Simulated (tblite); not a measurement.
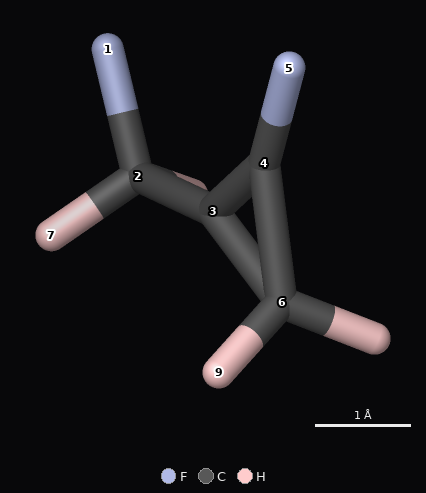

Fig. 1: The input geometry (stick view, seen at a tilt; atoms are numbered from 1 in the order of the input). Bond lengths as drawn: C–C 1.32 to 1.52 Å, C–F 1.37 Å and C–H 1.09 to 1.11 Å.

# Geometry relaxation, with input and output: C4H4F2

C4H4F2, computed with GFN2-xTB geometry optimisation, gas phase (tblite 0.8.0).

It belongs to a series of runs on one base structure; here: constitutional isomer.

**Output**
```
step      E/eV     max force
  0    -542.93341    2.938
  1    -543.10218    1.324
  2    -543.15066    1.366
  3    -543.16477    0.901
  4    -543.17419    0.226
  5    -543.17804    0.150
  6    -543.18102    0.188
  7    -543.18250    0.112
  8    -543.18377    0.106
  9    -543.18487    0.123
 10    -543.18616    0.131
 11    -543.18755    0.109
 12    -543.18899    0.125
 13    -543.19021    0.128
 14    -543.19110    0.089
 15    -543.19172    0.067
 16    -543.19220    0.061
 17    -543.19262    0.068
 18    -543.19304    0.064
 19    -543.19346    0.063
 20    -543.19377    0.044
 21    -543.19393    0.028
 22    -543.19401    0.023
 23    -543.19407    0.024
 24    -543.19412    0.020
 25    -543.19416    0.015
 26    -543.19418    0.010
 27    -543.19419    0.009
```

**Trajectory as extended XYZ (Å, eV, eV/Å), 21 of the 28 frames kept, from step=0 to step=27**
```
10
Properties=species:S:1:pos:R:3:forces:R:3 step=0 energy=-542.93341
F    -1.7548    1.6150    0.0363    0.0710  -0.3170   0.1620
C    -1.4946    0.2749   -0.0281    1.2910  -0.7630   0.2170
C    -0.0010    0.0008   -0.0022   -0.5880   2.8420  -0.4600
C     1.1805    0.5919    0.0317   -0.2240   0.4260   0.1820
F     2.0037    1.6821    0.1104   -1.2150  -1.5680  -0.0800
C     1.1684   -0.9006   -0.0287    0.6290  -1.2330   0.6630
H    -1.8967   -0.2530    0.8554   -0.3050   0.3920  -0.1850
H    -1.9516   -0.1020   -0.9490    0.0060  -0.0450   0.0120
H     1.3011   -1.4963    0.9044    0.3780   0.2830  -0.7890
H     1.4539   -1.4083   -0.9527   -0.0440  -0.0180   0.2780
10
Properties=species:S:1:pos:R:3:forces:R:3 step=1 energy=-543.10218
F    -1.7538    1.6105    0.0386    0.0030  -0.3330   0.1540
C    -1.4762    0.2640   -0.0250    0.3880  -0.1920  -0.0510
C    -0.0094    0.0414   -0.0087    0.6540   1.1000  -0.3390
C     1.1773    0.5979    0.0343   -0.2780  -0.6180   0.1180
F     1.9864    1.6597    0.1093   -0.5950  -0.7580  -0.0320
C     1.1774   -0.9182   -0.0193   -0.4230   0.7030   0.0890
H    -1.9011   -0.2473    0.8527   -0.2110   0.2520  -0.0940
H    -1.9515   -0.1026   -0.9488    0.1360  -0.0490   0.1350
H     1.3065   -1.4922    0.8931    0.3570  -0.0400  -0.1810
H     1.4533   -1.4085   -0.9487   -0.0310  -0.0650   0.2010
10
Properties=species:S:1:pos:R:3:forces:R:3 step=3 energy=-543.16477
F    -1.7541    1.5970    0.0453   -0.1210  -0.0230   0.1070
C    -1.4578    0.2559   -0.0263   -0.3400   0.1240  -0.0320
C    -0.0099    0.0830   -0.0241    0.6370  -0.0400  -0.1470
C     1.1853    0.5875    0.0405   -0.5820  -0.6870   0.0200
F     1.9616    1.6274    0.1080    0.4570   0.4780   0.0520
C     1.1657   -0.9025   -0.0158   -0.2340   0.0670  -0.0880
H    -1.9093   -0.2365    0.8484   -0.0280   0.0830  -0.0490
H    -1.9452   -0.1053   -0.9437    0.1510  -0.1140   0.0290
H     1.3214   -1.4920    0.8834    0.1590   0.0550  -0.0860
H     1.4510   -1.4097   -0.9382   -0.1000   0.0560   0.1920
10
Properties=species:S:1:pos:R:3:forces:R:3 step=4 energy=-543.17419
F    -1.7555    1.5969    0.0464   -0.1210   0.0010   0.0970
C    -1.4619    0.2578   -0.0267   -0.1000   0.0600  -0.0080
C    -0.0082    0.0794   -0.0257    0.1750   0.0190  -0.1410
C     1.1836    0.5829    0.0409   -0.0610  -0.0620   0.0490
F     1.9672    1.6332    0.1086    0.1240   0.0390   0.0250
C     1.1637   -0.9029   -0.0174   -0.1550  -0.0730   0.0220
H    -1.9093   -0.2358    0.8479   -0.0470   0.0720  -0.0280
H    -1.9434   -0.1066   -0.9434    0.1070  -0.1120  -0.0130
H     1.3229   -1.4914    0.8828    0.1470   0.0530  -0.0950
H     1.4498   -1.4089   -0.9359   -0.0700   0.0030   0.0920
10
Properties=species:S:1:pos:R:3:forces:R:3 step=5 energy=-543.17804
F    -1.7583    1.5960    0.0491   -0.1250   0.0390   0.0730
C    -1.4638    0.2591   -0.0271    0.0320   0.0270  -0.0020
C    -0.0066    0.0805   -0.0300   -0.0710   0.0250  -0.0860
C     1.1845    0.5808    0.0425    0.0800   0.1180   0.0380
F     1.9696    1.6336    0.1091    0.0620  -0.0560   0.0190
C     1.1594   -0.9038   -0.0174   -0.0700  -0.0760   0.0290
H    -1.9107   -0.2336    0.8469   -0.0410   0.0400  -0.0040
H    -1.9403   -0.1093   -0.9432    0.0690  -0.0980  -0.0430
H     1.3272   -1.4902    0.8802    0.1130   0.0170  -0.0270
H     1.4479   -1.4085   -0.9327   -0.0500  -0.0360   0.0040
10
Properties=species:S:1:pos:R:3:forces:R:3 step=7 energy=-543.18250
F    -1.7685    1.5961    0.0561   -0.0990   0.0230   0.0010
C    -1.4644    0.2618   -0.0282    0.0270   0.0080  -0.0060
C    -0.0064    0.0858   -0.0392   -0.0830   0.0430   0.0620
C     1.1869    0.5804    0.0462    0.0340   0.0950  -0.0190
F     1.9762    1.6310    0.1109    0.0470  -0.0800   0.0130
C     1.1507   -0.9056   -0.0168    0.0640   0.0190  -0.0020
H    -1.9146   -0.2284    0.8453    0.0040  -0.0120   0.0010
H    -1.9324   -0.1176   -0.9447    0.0250  -0.0260  -0.0320
H     1.3388   -1.4884    0.8765    0.0180  -0.0150   0.0580
H     1.4426   -1.4104   -0.9285   -0.0360  -0.0530  -0.0780
10
Properties=species:S:1:pos:R:3:forces:R:3 step=8 energy=-543.18377
F    -1.7748    1.5969    0.0586   -0.0770  -0.0150  -0.0280
C    -1.4644    0.2631   -0.0287   -0.0200   0.0090  -0.0010
C    -0.0070    0.0887   -0.0406   -0.0060   0.0350   0.1000
C     1.1874    0.5820    0.0468   -0.0090  -0.0090  -0.0390
F     1.9803    1.6285    0.1119    0.0610  -0.0440   0.0120
C     1.1493   -0.9056   -0.0167    0.0730   0.0510  -0.0140
H    -1.9157   -0.2270    0.8447    0.0190  -0.0220  -0.0100
H    -1.9291   -0.1212   -0.9461    0.0200   0.0090  -0.0080
H     1.3431   -1.4882    0.8768   -0.0160   0.0080   0.0320
H     1.4398   -1.4125   -0.9293   -0.0450  -0.0220  -0.0440
10
Properties=species:S:1:pos:R:3:forces:R:3 step=9 energy=-543.18487
F    -1.7815    1.5974    0.0599   -0.0560  -0.0450  -0.0480
C    -1.4650    0.2644   -0.0291   -0.0410   0.0040   0.0060
C    -0.0076    0.0914   -0.0395    0.0530   0.0230   0.1090
C     1.1876    0.5835    0.0465   -0.0200  -0.0790  -0.0450
F     1.9850    1.6257    0.1130    0.0650  -0.0140   0.0090
C     1.1497   -0.9049   -0.0168    0.0480   0.0570  -0.0180
H    -1.9163   -0.2265    0.8442    0.0220  -0.0290  -0.0160
H    -1.9260   -0.1239   -0.9475    0.0170   0.0340   0.0100
H     1.3463   -1.4878    0.8778   -0.0350   0.0350  -0.0090
H     1.4366   -1.4146   -0.9309   -0.0520   0.0140   0.0020
10
Properties=species:S:1:pos:R:3:forces:R:3 step=11 energy=-543.18755
F    -1.8015    1.5960    0.0596   -0.0080  -0.0630  -0.0660
C    -1.4673    0.2672   -0.0293   -0.0010  -0.0250   0.0270
C    -0.0080    0.0985   -0.0297    0.0890   0.0040   0.0590
C     1.1900    0.5854    0.0429    0.0260  -0.0800  -0.0250
F     1.9998    1.6171    0.1161    0.0430   0.0210  -0.0030
C     1.1532   -0.9012   -0.0178   -0.0730   0.0020  -0.0050
H    -1.9163   -0.2275    0.8421   -0.0040  -0.0450  -0.0070
H    -1.9177   -0.1281   -0.9506    0.0150   0.0510   0.0250
H     1.3512   -1.4842    0.8789   -0.0370   0.0650  -0.0720
H     1.4254   -1.4186   -0.9347   -0.0510   0.0700   0.0670
10
Properties=species:S:1:pos:R:3:forces:R:3 step=12 energy=-543.18899
F    -1.8131    1.5936    0.0574    0.0150  -0.0450  -0.0570
C    -1.4682    0.2679   -0.0287    0.0390  -0.0360   0.0320
C    -0.0072    0.1028   -0.0222    0.0530   0.0100   0.0150
C     1.1929    0.5853    0.0401    0.0510  -0.0110  -0.0020
F     2.0090    1.6121    0.1177    0.0270   0.0240  -0.0120
C     1.1538   -0.8990   -0.0185   -0.1210  -0.0320   0.0060
H    -1.9164   -0.2295    0.8408   -0.0190  -0.0520   0.0050
H    -1.9126   -0.1290   -0.9517    0.0190   0.0340   0.0180
H     1.3528   -1.4805    0.8780   -0.0240   0.0420  -0.0550
H     1.4177   -1.4191   -0.9355   -0.0410   0.0660   0.0490
10
Properties=species:S:1:pos:R:3:forces:R:3 step=14 energy=-543.19110
F    -1.8289    1.5877    0.0516    0.0400   0.0010  -0.0150
C    -1.4669    0.2670   -0.0262    0.0430  -0.0240   0.0180
C    -0.0042    0.1109   -0.0110   -0.0280   0.0350  -0.0290
C     1.1999    0.5851    0.0363    0.0310   0.0780   0.0300
F     2.0237    1.6058    0.1192    0.0130   0.0180  -0.0250
C     1.1482   -0.8969   -0.0191   -0.0770  -0.0220   0.0170
H    -1.9176   -0.2351    0.8392   -0.0140  -0.0460   0.0110
H    -1.9038   -0.1291   -0.9524    0.0330  -0.0200  -0.0010
H     1.3543   -1.4738    0.8747   -0.0140  -0.0330   0.0300
H     1.4042   -1.4169   -0.9348   -0.0270   0.0120  -0.0360
10
Properties=species:S:1:pos:R:3:forces:R:3 step=15 energy=-543.19172
F    -1.8322    1.5856    0.0494    0.0380   0.0110   0.0040
C    -1.4656    0.2661   -0.0249    0.0120  -0.0070   0.0050
C    -0.0032    0.1144   -0.0087   -0.0320   0.0370  -0.0220
C     1.2023    0.5860    0.0360    0.0020   0.0590   0.0320
F     2.0284    1.6048    0.1190    0.0100   0.0150  -0.0270
C     1.1440   -0.8967   -0.0189   -0.0160   0.0030   0.0130
H    -1.9184   -0.2380    0.8389    0.0020  -0.0330   0.0030
H    -1.9004   -0.1294   -0.9524    0.0370  -0.0370  -0.0040
H     1.3544   -1.4725    0.8741   -0.0240  -0.0460   0.0420
H     1.3995   -1.4156   -0.9350   -0.0310  -0.0010  -0.0460
10
Properties=species:S:1:pos:R:3:forces:R:3 step=16 energy=-543.19220
F    -1.8337    1.5843    0.0479    0.0300   0.0120   0.0170
C    -1.4646    0.2653   -0.0239   -0.0140   0.0070  -0.0050
C    -0.0026    0.1175   -0.0075   -0.0150   0.0260  -0.0070
C     1.2038    0.5875    0.0365   -0.0190   0.0190   0.0300
F     2.0321    1.6046    0.1183    0.0060   0.0110  -0.0280
C     1.1405   -0.8965   -0.0186    0.0340   0.0250   0.0070
H    -1.9189   -0.2407    0.8387    0.0160  -0.0170  -0.0070
H    -1.8970   -0.1304   -0.9524    0.0360  -0.0450  -0.0040
H     1.3539   -1.4724    0.8743   -0.0370  -0.0390   0.0280
H     1.3954   -1.4145   -0.9359   -0.0360   0.0010  -0.0300
10
Properties=species:S:1:pos:R:3:forces:R:3 step=18 energy=-543.19304
F    -1.8351    1.5828    0.0462   -0.0020   0.0020   0.0270
C    -1.4637    0.2644   -0.0225   -0.0170   0.0150  -0.0170
C    -0.0020    0.1237   -0.0051    0.0280  -0.0160   0.0180
C     1.2056    0.5910    0.0389   -0.0190  -0.0410   0.0190
F     2.0388    1.6048    0.1153   -0.0100   0.0030  -0.0240
C     1.1370   -0.8948   -0.0174    0.0540   0.0340   0.0010
H    -1.9187   -0.2463    0.8379    0.0260   0.0160  -0.0180
H    -1.8893   -0.1347   -0.9528    0.0220  -0.0340  -0.0030
H     1.3502   -1.4740    0.8756   -0.0490   0.0000  -0.0300
H     1.3860   -1.4122   -0.9387   -0.0330   0.0210   0.0270
10
Properties=species:S:1:pos:R:3:forces:R:3 step=19 energy=-543.19346
F    -1.8359    1.5822    0.0460   -0.0190  -0.0060   0.0240
C    -1.4634    0.2643   -0.0221    0.0040   0.0090  -0.0160
C    -0.0015    0.1266   -0.0032    0.0330  -0.0290   0.0240
C     1.2064    0.5925    0.0406   -0.0030  -0.0390   0.0120
F     2.0420    1.6047    0.1131   -0.0170   0.0020  -0.0190
C     1.1367   -0.8930   -0.0167    0.0270   0.0170   0.0000
H    -1.9178   -0.2490    0.8371    0.0220   0.0280  -0.0170
H    -1.8846   -0.1380   -0.9533    0.0120  -0.0180  -0.0030
H     1.3469   -1.4750    0.8758   -0.0410   0.0130  -0.0460
H     1.3800   -1.4106   -0.9398   -0.0190   0.0240   0.0400
10
Properties=species:S:1:pos:R:3:forces:R:3 step=20 energy=-543.19377
F    -1.8371    1.5815    0.0462   -0.0270  -0.0110   0.0160
C    -1.4629    0.2643   -0.0222    0.0220   0.0010  -0.0110
C    -0.0009    0.1285   -0.0011    0.0210  -0.0250   0.0210
C     1.2073    0.5933    0.0423    0.0120  -0.0170   0.0070
F     2.0444    1.6045    0.1109   -0.0180   0.0040  -0.0140
C     1.1370   -0.8914   -0.0162   -0.0060  -0.0050   0.0000
H    -1.9167   -0.2507    0.8361    0.0140   0.0300  -0.0100
H    -1.8805   -0.1410   -0.9537    0.0050  -0.0030  -0.0030
H     1.3436   -1.4756    0.8752   -0.0250   0.0090  -0.0350
H     1.3749   -1.4089   -0.9401    0.0000   0.0160   0.0290
10
Properties=species:S:1:pos:R:3:forces:R:3 step=22 energy=-543.19401
F    -1.8395    1.5804    0.0471   -0.0180  -0.0090   0.0020
C    -1.4616    0.2644   -0.0226    0.0140  -0.0020  -0.0010
C     0.0002    0.1293    0.0013   -0.0030   0.0040   0.0080
C     1.2086    0.5933    0.0438    0.0100   0.0090   0.0040
F     2.0455    1.6045    0.1087   -0.0070   0.0110  -0.0080
C     1.1367   -0.8904   -0.0158   -0.0180  -0.0140   0.0000
H    -1.9153   -0.2505    0.8350    0.0050   0.0140   0.0040
H    -1.8771   -0.1432   -0.9541    0.0050   0.0080  -0.0040
H     1.3403   -1.4760    0.8735   -0.0040  -0.0150   0.0060
H     1.3712   -1.4072   -0.9394    0.0170  -0.0060  -0.0100
10
Properties=species:S:1:pos:R:3:forces:R:3 step=23 energy=-543.19407
F    -1.8405    1.5799    0.0474   -0.0120  -0.0040  -0.0030
C    -1.4609    0.2644   -0.0228    0.0000   0.0000   0.0030
C     0.0005    0.1295    0.0020   -0.0050   0.0130   0.0020
C     1.2090    0.5932    0.0442    0.0040   0.0050   0.0030
F     2.0454    1.6049    0.1080   -0.0030   0.0110  -0.0070
C     1.1361   -0.8906   -0.0158   -0.0080  -0.0090  -0.0010
H    -1.9149   -0.2499    0.8348    0.0030   0.0040   0.0080
H    -1.8763   -0.1434   -0.9543    0.0070   0.0080  -0.0030
H     1.3395   -1.4763    0.8732   -0.0020  -0.0200   0.0140
H     1.3709   -1.4070   -0.9393    0.0150  -0.0090  -0.0150
10
Properties=species:S:1:pos:R:3:forces:R:3 step=24 energy=-543.19412
F    -1.8416    1.5794    0.0476   -0.0080   0.0020  -0.0060
C    -1.4604    0.2643   -0.0229   -0.0110   0.0030   0.0050
C     0.0008    0.1299    0.0026   -0.0020   0.0150  -0.0040
C     1.2095    0.5933    0.0446    0.0000  -0.0030   0.0020
F     2.0453    1.6055    0.1073    0.0000   0.0080  -0.0050
C     1.1355   -0.8909   -0.0157    0.0040  -0.0020  -0.0010
H    -1.9144   -0.2494    0.8348    0.0010  -0.0050   0.0100
H    -1.8755   -0.1435   -0.9545    0.0080   0.0060  -0.0020
H     1.3387   -1.4771    0.8731   -0.0010  -0.0170   0.0110
H     1.3710   -1.4069   -0.9395    0.0110  -0.0070  -0.0110
10
Properties=species:S:1:pos:R:3:forces:R:3 step=26 energy=-543.19418
F    -1.8431    1.5789    0.0475   -0.0050   0.0060  -0.0060
C    -1.4602    0.2645   -0.0227   -0.0080   0.0040   0.0050
C     0.0011    0.1309    0.0032    0.0020   0.0020  -0.0070
C     1.2101    0.5933    0.0454   -0.0010  -0.0080   0.0010
F     2.0452    1.6065    0.1060    0.0000  -0.0010  -0.0020
C     1.1350   -0.8913   -0.0156    0.0090   0.0040   0.0010
H    -1.9138   -0.2491    0.8353   -0.0010  -0.0080   0.0060
H    -1.8740   -0.1434   -0.9549    0.0050   0.0030   0.0010
H     1.3373   -1.4787    0.8733   -0.0030  -0.0030  -0.0060
H     1.3714   -1.4069   -0.9401    0.0020   0.0020   0.0060
10
Properties=species:S:1:pos:R:3:forces:R:3 step=27 energy=-543.19419
F    -1.8436    1.5790    0.0473   -0.0040   0.0040  -0.0040
C    -1.4604    0.2647   -0.0225   -0.0010   0.0030   0.0040
C     0.0011    0.1312    0.0032    0.0020  -0.0030  -0.0050
C     1.2103    0.5932    0.0455    0.0000  -0.0030   0.0010
F     2.0451    1.6067    0.1057    0.0000  -0.0040  -0.0010
C     1.1352   -0.8913   -0.0156    0.0040   0.0030   0.0010
H    -1.9137   -0.2493    0.8356   -0.0010  -0.0050   0.0020
H    -1.8735   -0.1432   -0.9549    0.0020   0.0010   0.0030
H     1.3369   -1.4793    0.8733   -0.0030   0.0010  -0.0080
H     1.3715   -1.4069   -0.9402    0.0010   0.0030   0.0080
```

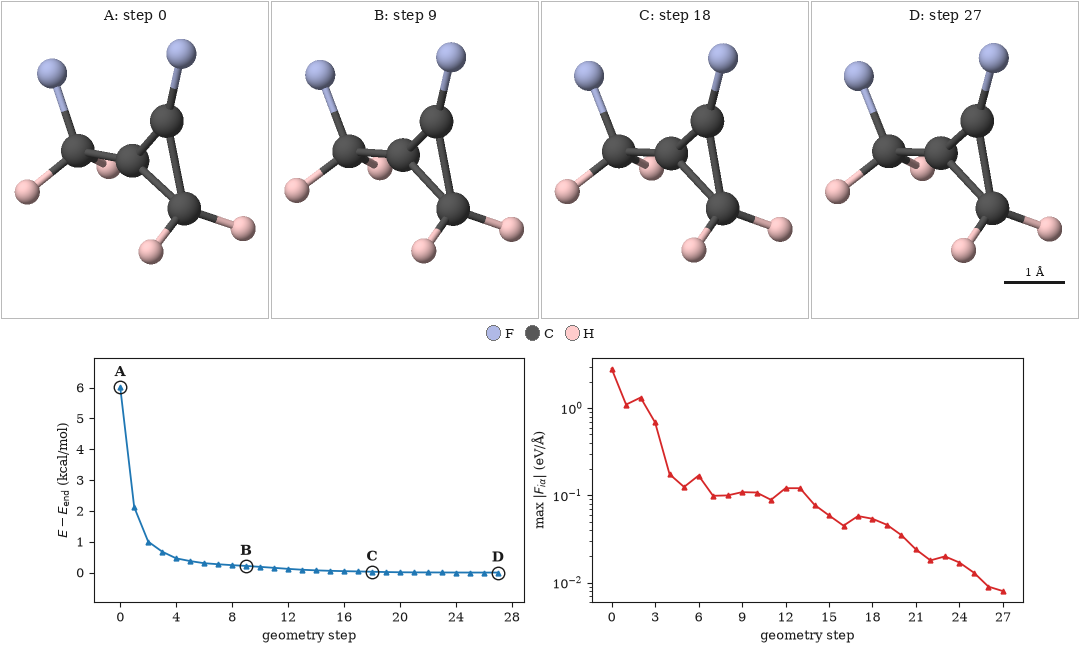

Fig. 2: Frames of the relaxation (ball-and-stick view, seen at a tilt) above the curves, on which the letters mark them (steps are counted from 0).

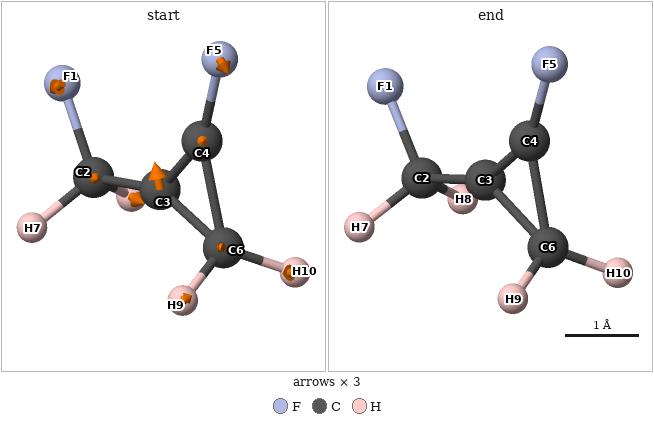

Fig. 3: Before (left) and after (right) the relaxation, at one scale (ball-and-stick view, seen at a tilt). The orange arrows give the displacements, magnified 3 times. Over 27 geometry steps the energy falls by 6.01 kcal/mol. The largest force component goes from 2.8 to 0.008 eV/Å. The atom that moves furthest after the best rigid fit is C3 (0.13 Å). Largest moves by element: C 0.13 Å, F 0.10 Å, H 0.09 Å. Among the contacts that change: C4–F5 1.368 → 1.314 Å, C2–C3 1.519 → 1.468 Å, C3–C6 1.477 → 1.527 Å, C6–H9 1.115 → 1.085 Å. Among the angles that change: C2–C3–C4 143.0° → 153.9°, C2–C3–C6 152.7° → 143.1°, C3–C2–H7 105.0° → 110.8°. (Atoms are counted from 1 in the order of the input.)

This output came from the following input.

**Input**
```
{"job": {"kind": "relax", "xc": "GFN2-xTB", "basis": "xTB"}, "charge": 0, "multiplicity": 1}
F     -1.754800     1.615000     0.036300
C     -1.494600     0.274900    -0.028100
C     -0.001000     0.000800    -0.002200
C      1.180500     0.591900     0.031700
F      2.003700     1.682100     0.110400
C      1.168400    -0.900600    -0.028700
H     -1.896700    -0.253000     0.855400
H     -1.951600    -0.102000    -0.949000
H      1.301100    -1.496300     0.904400
H      1.453900    -1.408300    -0.952700
```

The first line tells a small driver script what to run in tblite; the rest is the geometry in Å.

Command:
```bash
OMP_NUM_THREADS=1 python <driver script> task.json out
```

**Key numbers**

| quantity | value |
| --- | --- |
| outcome | converged |
| total energy | −543.1942 eV |
| hardware | 1 CPU thread, shared host |
| peak memory | 0.18 GiB |

Run time: the GFN2-xTB geometry optimisation behind this (10 atoms in its input) took 0.26 s (wall time) on one thread of Intel Xeon at 2.5 GHz. The machine was shared with other jobs, which can slow a run.
